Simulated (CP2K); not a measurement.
# Imidazole monohydrate: bond lengths and angles

Imidazole monohydrate (C₃H₆N₂O), its geometry optimised with PBE in CP2K. Hydrogen atoms carry no label.

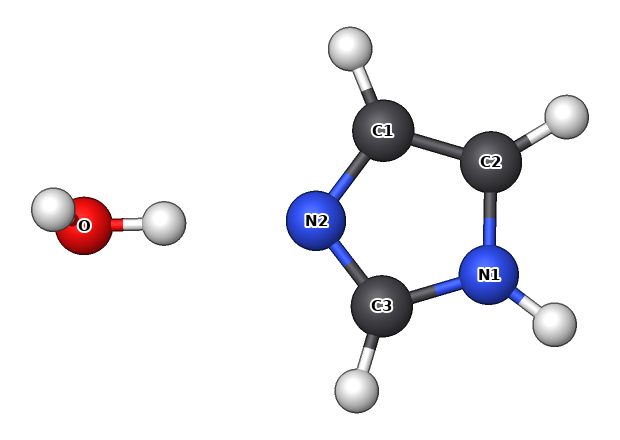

The atoms other than hydrogen don't lie in one plane. Among the bonds without hydrogen the shortest is a C–N bond with 1.325 Å, the longest a C–N bond with 1.383 Å.

| bond | length (Å) |
| --- | --- |
| C1–C2 | 1.377 |
| C1–N2 | 1.383 |
| C2–N1 | 1.383 |
| N1–C3 | 1.369 |
| C3–N2 | 1.325 |

| angle | degrees |
| --- | --- |
| C2–C1–N2 | 110.4 |
| C1–C2–N1 | 105.2 |
| C2–N1–C3 | 107.7 |
| N1–C3–N2 | 111.0 |
| C1–N2–C3 | 105.7 |

The run (CP2K, relaxation, PBE, C3H6N2O, 12 atoms, basis TZV2P-MOLOPT) took 4.3 min on 2 threads of Arm Neoverse V1, shared host.
